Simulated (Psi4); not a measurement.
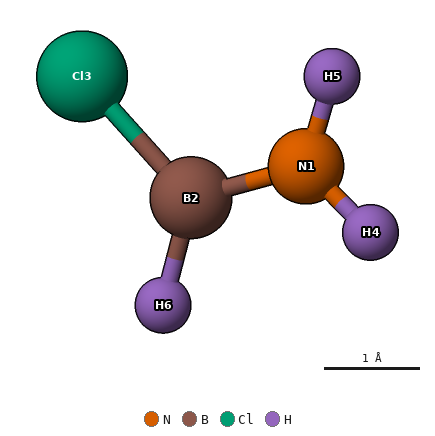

The input geometry (ball-and-stick view, seen at a tilt; atoms are numbered from 1 in the order of the input). Bond lengths as drawn: B–Cl 1.77 Å, B–H 1.19 Å, B–N 1.38 Å and H–N 1.01 Å.

**BNH3Cl (charge −1): single-point calculation**

BNH3Cl, charge −1, multiplicity 2, computed with wB97M-V/aug-cc-pVDZ, UKS (Psi4 1.11).

The geometry is that of the parent species in another charge or spin state. The geometry comes from this level: PBE0-D4/def2-TZVP.

## Log
```
Psi4 1.11 release

   => Loading Basis Set <=

    Name: AUG-CC-PVDZ
    Role: ORBITAL
    Keyword: BASIS

         ---------------------------------------------------------
                                   SCF
                              UKS Reference
                        1 Threads,   2098 MiB Core
         ---------------------------------------------------------

  ==> Geometry <==

    Molecular point group: c1
    Full point group: C1

    Geometry (in Bohr), charge = -1, multiplicity = 2:

       Center              X                  Y                   Z               Mass
    ------------   -----------------  -----------------  -----------------  -----------------
         N           -1.245292509021    -1.173524839805    -2.776748080038    14.003074004430
         B            0.200725920979    -1.459062459805    -0.619247760038    11.009305360000
         CL           0.503649010979     1.088666300195     1.520489129962    34.968852682000
         H           -1.464878689021    -2.574756769805    -4.040218970038     1.007825032230
         H           -2.158030229021     0.437088730195    -3.211763030038     1.007825032230
         H            1.257460760979    -3.392252289805    -0.159288420038     1.007825032230

  Running in c1 symmetry.

  Rotational constants: A =      1.72123  B =      0.18407  C =      0.16629 [cm^-1]
  Rotational constants: A =  51601.11511  B =   5518.26153  C =   4985.14630 [MHz]
  Nuclear repulsion =   85.398153575896458

  Charge       = -1
  Multiplicity = 2
  Electrons    = 33
  Nalpha       = 17
  Nbeta        = 16

  ==> Algorithm <==

  SCF Algorithm Type is PK.
  DIIS enabled.
  MOM disabled.
  Fractional occupation disabled.
  Guess Type is SAD.
  Energy threshold   = 1.00e-09
  Density threshold  = 1.00e-08
  Integral threshold = 1.00e-12

  ==> Primary Basis <==

  Basis Set: AUG-CC-PVDZ
    Blend: AUG-CC-PVDZ
    Number of shells: 44
    Number of basis functions: 100
    Number of Cartesian functions: 106
    Spherical Harmonics?: true
    Max angular momentum: 2

  ==> DFT Potential <==

   => LibXC <=

    Version 7.1.2

   => Composite Functional: WB97M-V <=

    wB97M-V Hyb-GGA Exchange-Correlation Functional

    Deriv               =              1
    GGA                 =           TRUE
    Meta                =           TRUE

    Exchange Hybrid     =           TRUE
    MP2 Hybrid          =          FALSE

   => Exchange-Correlation Functionals <=

    1.0000   wB97M-V exchange-correlation functional

   => Exact (HF) Exchange <=

    0.8500            HF,LR [omega = 0.3000]
    0.1500               HF

   => LibXC Density Thresholds  <==

    XC_HYB_MGGA_XC_WB97M_V:  1.00E-13

   => VV10 Non-Local Parameters <=

    VV10 B              =     6.0000E+00
    VV10 C              =     1.0000E-02

   => Molecular Quadrature <=

    Radial Scheme          =       TREUTLER
    Pruning Scheme         =           NONE
    Nuclear Scheme         =       TREUTLER

    Blocking Scheme        =         OCTREE
    BS radius alpha        =              1
    Pruning alpha          =              1
    Radial Points          =             99
    Spherical Points       =            590
    Total Points           =         337828
    Total Blocks           =           2489
    Max Points             =            256
    Max Functions          =            100
    Weights Tolerance      =       1.00E-15

  ==> Integral Setup <==

  Using in-core PK algorithm.
   Calculation information:
      Number of atoms:                   6
      Number of AO shells:              44
      Number of primitives:            124
      Number of atomic orbitals:       106
      Number of basis functions:       100

      Integral cutoff                 1.00e-12
      Number of threads:                 1

  Performing in-core PK
  Using 38261325 doubles for integral storage.
  We computed 490130 shell quartets total.
  Whereas there are 490545 unique shell quartets.

  Computing range-separated integrals for PK
  We computed 490130 wK shell quartets total.
  Whereas there are 490545 wK unique shell quartets.

  ==> DiskJK: Disk-Based J/K Matrices <==

    J tasked:                  Yes
    K tasked:                  Yes
    wK tasked:                 Yes
    Omega:               3.000E-01
    Memory [MiB]:              762
    Schwarz Cutoff:          1E-12

  Cached 33.3% of DFT collocation blocks in 0.778 [GiB].

  Minimum eigenvalue in the overlap matrix is 2.5275255041E-04.
  Reciprocal condition number of the overlap matrix is 2.8285048882E-05.
    Using symmetric orthogonalization.

  ==> Pre-Iterations <==

  SCF Guess: Superposition of Atomic Densities via on-the-fly atomic UHF (no occupation information).

   -------------------------
    Irrep   Nso     Nmo
   -------------------------
     A        100     100
   -------------------------
    Total     100     100
   -------------------------

  ==> Iterations <==

                        Total Energy        Delta E     RMS |[F,P]|

   @UKS iter SAD:  -541.05343819390657   -5.41053e+02   0.00000e+00
   @UKS iter   1:  -541.22755411308935   -1.74116e-01   8.06537e-03 ADIIS/DIIS
   @UKS iter   2:  -541.02369700675138    2.03857e-01   1.02604e-02 ADIIS/DIIS
   @UKS iter   3:  -541.59761822208600   -5.73921e-01   1.41448e-03 ADIIS/DIIS
   @UKS iter   4:  -541.50716554691314    9.04527e-02   1.70491e-03 ADIIS/DIIS
   @UKS iter   5:  -541.60596823715150   -9.88027e-02   7.83767e-04 ADIIS/DIIS
   @UKS iter   6:  -541.62014182062217   -1.41736e-02   1.65353e-04 ADIIS/DIIS
   @UKS iter   7:  -541.62064592158208   -5.04101e-04   6.17470e-05 DIIS
   @UKS iter   8:  -541.62085492785684   -2.09006e-04   4.69642e-05 DIIS
   @UKS iter   9:  -541.62091721252887   -6.22847e-05   3.92744e-05 DIIS
   @UKS iter  10:  -541.62098673084347   -6.95183e-05   1.83339e-05 DIIS
   @UKS iter  11:  -541.62100797675555   -2.12459e-05   8.55217e-06 DIIS
   @UKS iter  12:  -541.62101684037225   -8.86362e-06   4.99305e-06 DIIS
   @UKS iter  13:  -541.62101972746871   -2.88710e-06   2.75762e-06 DIIS
   @UKS iter  14:  -541.62102078759290   -1.06012e-06   1.07061e-06 DIIS
   @UKS iter  15:  -541.62102090545170   -1.17859e-07   4.67779e-07 DIIS
   @UKS iter  16:  -541.62102091953125   -1.40795e-08   1.93407e-07 DIIS
   @UKS iter  17:  -541.62102092212149   -2.59024e-09   1.18685e-07 DIIS
   @UKS iter  18:  -541.62102092301132   -8.89827e-10   7.32241e-08 DIIS
   @UKS iter  19:  -541.62102092350528   -4.93969e-10   2.06551e-08 DIIS
   @UKS iter  20:  -541.62102092354780   -4.25189e-11   8.59183e-09 DIIS
  Energy and wave function converged.

  ==> Post-Iterations <==

   Electrons on quadrature grid:
      Nalpha   =   17.0000504975 ; deviation = 5.050e-05
      Nbeta    =   15.9999999168 ; deviation = -8.316e-08
      Ntotal   =   33.0000504143 ; deviation = 5.041e-05

   @Spin Contamination Metric:   3.989113795E-04
   @S^2 Expected:                7.500000000E-01
   @S^2 Observed:                7.503989114E-01
   @S   Expected:                5.000000000E-01
   @S   Observed:                5.000000000E-01

    Orbital Energies [Eh]
    ---------------------

    Alpha Occupied:

       1A   -101.741985     2A    -14.379617     3A     -9.508969
       4A     -7.210857     5A     -7.206256     6A     -7.205178
       7A     -6.811948     8A     -0.866558     9A     -0.813205
      10A     -0.504296    11A     -0.483192    12A     -0.401717
      13A     -0.336041    14A     -0.324674    15A     -0.274682
      16A     -0.251968    17A      0.036555

    Alpha Virtual:

      18A      0.123303    19A      0.131036    20A      0.136835
      21A      0.150626    22A      0.158201    23A      0.174834
      24A      0.193914    25A      0.216541    26A      0.225373
      27A      0.230683    28A      0.235445    29A      0.256530
      30A      0.257951    31A      0.274447    32A      0.301509
      33A      0.339023    34A      0.356880    35A      0.376619
      36A      0.378297    37A      0.403678    38A      0.423363
      39A      0.430193    40A      0.468545    41A      0.489486
      42A      0.498847    43A      0.509426    44A      0.520225
      45A      0.521170    46A      0.552701    47A      0.577634
      48A      0.594758    49A      0.597504    50A      0.611030
      51A      0.638711    52A      0.648109    53A      0.667897
      54A      0.674250    55A      0.686251    56A      0.693786
      57A      0.732080    58A      0.787544    59A      0.821690
      60A      0.841627    61A      0.881690    62A      0.941245
      63A      0.960429    64A      0.983019    65A      1.022059
      66A      1.114610    67A      1.120695    68A      1.203178
      69A      1.214706    70A      1.230512    71A      1.296239
      72A      1.306593    73A      1.345375    74A      1.374720
      75A      1.405034    76A      1.432542    77A      1.433363
      78A      1.484645    79A      1.513012    80A      1.543694
      81A      1.702655    82A      1.799412    83A      1.818948
      84A      1.959166    85A      1.986942    86A      2.058806
      87A      2.116150    88A      2.136360    89A      2.210492
      90A      2.246699    91A      2.323992    92A      2.366603
      93A      2.551242    94A      2.606508    95A      2.611881
      96A      2.665016    97A      2.761388    98A      3.088794
      99A      3.248994   100A      3.407198

    Beta Occupied:

       1A   -101.741946     2A    -14.378456     3A     -9.508916
       4A     -7.210834     5A     -7.206239     6A     -7.205088
       7A     -6.811840     8A     -0.864801     9A     -0.812560
      10A     -0.502604    11A     -0.481395    12A     -0.400640
      13A     -0.335057    14A     -0.324229    15A     -0.273776
      16A     -0.250712

    Beta Virtual:

      17A      0.135797    18A      0.146481    19A      0.158756
      20A      0.169639    21A      0.202576    22A      0.207760
      23A      0.213430    24A      0.220254    25A      0.242341
      26A      0.254290    27A      0.272947    28A      0.286768
      29A      0.298296    30A      0.301870    31A      0.313398
      32A      0.329538    33A      0.357241    34A      0.366995
      35A      0.394157    36A      0.411728    37A      0.426472
      38A      0.445587    39A      0.458316    40A      0.499792
      41A      0.520319    42A      0.538490    43A      0.554557
      44A      0.559880    45A      0.577877    46A      0.594762
      47A      0.596101    48A      0.620693    49A      0.621525
      50A      0.660962    51A      0.676861    52A      0.680250
      53A      0.692969    54A      0.710472    55A      0.714016
      56A      0.715864    57A      0.795941    58A      0.816557
      59A      0.845765    60A      0.882241    61A      0.903561
      62A      0.956300    63A      0.990067    64A      0.998880
      65A      1.030544    66A      1.133133    67A      1.139328
      68A      1.219551    69A      1.223240    70A      1.246274
      71A      1.312039    72A      1.315574    73A      1.363537
      74A      1.380783    75A      1.423433    76A      1.440379
      77A      1.440536    78A      1.494088    79A      1.516908
      80A      1.553042    81A      1.711868    82A      1.808972
      83A      1.832062    84A      1.967364    85A      1.994410
      86A      2.077774    87A      2.120358    88A      2.151042
      89A      2.224676    90A      2.266263    91A      2.339780
      92A      2.379046    93A      2.564011    94A      2.613183
      95A      2.631159    96A      2.673730    97A      2.769676
      98A      3.094016    99A      3.264276   100A      3.419744

    Final Occupation by Irrep:
              A
    DOCC [    16 ]
    SOCC [     1 ]
    NA   [    17 ]
    NB   [    16 ]

  @UKS Final Energy:  -541.62102092354780

   => Energetics <=

    Nuclear Repulsion Energy =             85.3981535758964583
    One-Electron Energy =                -918.5462265853522013
    Two-Electron Energy =                 321.6782121245360031
    DFT Exchange-Correlation Energy =     -30.2841621453557188
    Empirical Dispersion Energy =           0.0000000000000000
    VV10 Nonlocal Energy =                  0.1330021067275914
    Total Energy =                       -541.6210209235478032

  UHF NO Occupations:
  HONO-2 :   15  A 1.9999471
  HONO-1 :   16  A 1.9998950
  HONO-0 :   17  A 1.0000000
  LUNO+0 :   18  A 0.0001050
  LUNO+1 :   19  A 0.0000529
  LUNO+2 :   20  A 0.0000259
  LUNO+3 :   21  A 0.0000096

Computation Completed

Properties will be evaluated at   0.000000,   0.000000,   0.000000 [a0]

Properties computed using the SCF density matrix

 Multipole Moments:

 ------------------------------------------------------------------------------------
     Multipole            Electronic (a.u.)      Nuclear  (a.u.)        Total (a.u.)
 ------------------------------------------------------------------------------------

 L = 1.  Multiply by 2.5417464519 to convert [e a0] to [Debye]
 Dipole X            :          2.9233593           -1.5168329            1.4065264
 Dipole Y            :          3.7074369           -2.5325794            1.1748575
 Dipole Z            :          7.1351593           -4.0964306            3.0387288
 Magnitude           :                                                    3.5485883

 ------------------------------------------------------------------------------------

	total time  =        153 seconds =       2.55 minutes

    Psi4 run time: 0:02:33.18
```

This output came from the following input.

## Input file (bclh3n.json)
```
{
 "schema_name": "qcschema_input",
 "schema_version": 1,
 "molecule": {
  "schema_name": "qcschema_molecule",
  "schema_version": 2,
  "symbols": ["N", "B", "Cl", "H", "H", "H"],
  "geometry": [-0.74757565, -0.01473986, -1.24343979, 0.69844278, -0.30027748, 0.91406053, 1.00136587, 2.24745128, 3.05379742, -0.96716183, -1.41597179, -2.50691068, -1.66031337, 1.59587371, -1.67845474, 1.75517762, -2.23346731, 1.37401987],
  "molecular_charge": -1,
  "molecular_multiplicity": 2,
  "fix_symmetry": "c1"
 },
 "driver": "energy",
 "model": {
  "method": "wb97m-v",
  "basis": "aug-cc-pVDZ"
 },
 "keywords": {
  "reference": "uks",
  "puream": true,
  "e_convergence": 1e-09,
  "d_convergence": 1e-08,
  "scf_type": "pk",
  "dft_radial_points": 99,
  "dft_spherical_points": 590,
  "maxiter": 100
 }
}
```

Launch command:
```bash
psi4 --qcschema bclh3n.json -n 1 --memory 2200MB
```

## Key numbers

| quantity | value |
| --- | --- |
| outcome | converged |
| total energy | −541.621021 hartree |
| basis functions | 100 |
| ⟨S²⟩ | 0.750 |
| hardware | 1 thread of AMD EPYC (Zen 5), 32 GiB of memory available, shared host |
| wall time | 2.6 min |
| peak memory | 1.4 GiB |

## Notes

Further notes kept with the run: unbound anion.
